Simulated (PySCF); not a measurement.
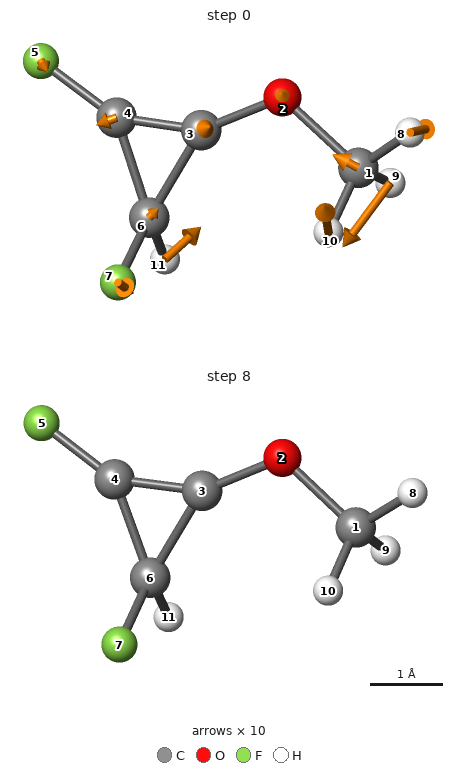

The structure of C$_{4}$H$_{4}$F$_{2}$O before (top) and after (bottom) a relaxation, at one scale. The orange arrows give the displacements, 10 times their true length.

A ball-and-stick model, seen at a tilt.

The start comes from GFN2-xTB. Its atoms were then displaced at random by about 0.01 Å.

Theory: PBE0-D3(BJ)/def2-SVP geometry optimisation, gas phase (PySCF 2.14.0, density-fitted response routines). 

> What changed between the two?

After 8 geometry steps the energy has fallen by 18.3 kJ/mol. The largest move after the best rigid fit is that of H9, 0.11 Å. Largest moves by element: H 0.11 Å, F 0.05 Å, C 0.04 Å, O 0.02 Å. Near-neighbour distances that change, for instance: C3–C4 1.257 → 1.304 Å, C1–O2 1.455 → 1.418 Å, C4–F5 1.342 → 1.308 Å, C1–H9 1.069 → 1.102 Å. Bond angles that change, for instance: F5–C4–C6 142.5° → 145.2°, O2–C1–H9 108.4° → 111.0°, H8–C1–H10 112.1° → 109.7°.

Cost: the PBE0-D3(BJ)/def2-SVP geometry optimisation behind this (11 atoms in its input) took 76 s (wall time) on one thread of Arm Neoverse N1, with a peak memory of 0.5 GiB. The host was shared, so the time is rough.
